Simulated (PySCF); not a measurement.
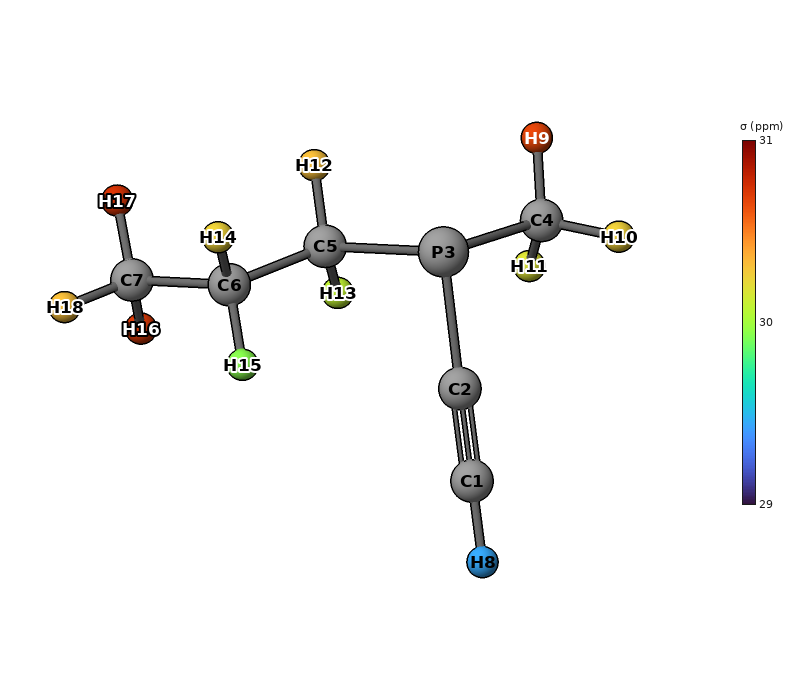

Atoms are coloured by their isotropic NMR shieldings (H only, the others grey). Computed geometry: GFN2-xTB optimisation. No frequency run is at hand to confirm it as a minimum. Level of theory: GIAO PBE0/pcSseg-1 NMR shielding, non-relativistic, gas phase (PySCF 2.14.0).

List the isotropic NMR shieldings of the H atoms.

```json
{"atom": "H8", "σ (ppm)": "29.44"}
{"atom": "H9", "σ (ppm)": "30.66"}
{"atom": "H10", "σ (ppm)": "30.25"}
{"atom": "H11", "σ (ppm)": "30.17"}
{"atom": "H12", "σ (ppm)": "30.32"}
{"atom": "H13", "σ (ppm)": "30.09"}
{"atom": "H14", "σ (ppm)": "30.25"}
{"atom": "H15", "σ (ppm)": "29.94"}
{"atom": "H16", "σ (ppm)": "30.70"}
{"atom": "H17", "σ (ppm)": "30.73"}
{"atom": "H18", "σ (ppm)": "30.32"}
```

The geometry is semi-empirical. Around P such bond lengths and angles can be off by a tenth of an ångström or more and by several degrees, and values that hang on the shape move with them.

Time and hardware: the PBE0/pcSseg-1 NMR shielding run behind this (18 atoms in its input) took 92 s of wall time on one thread (processor not recorded).
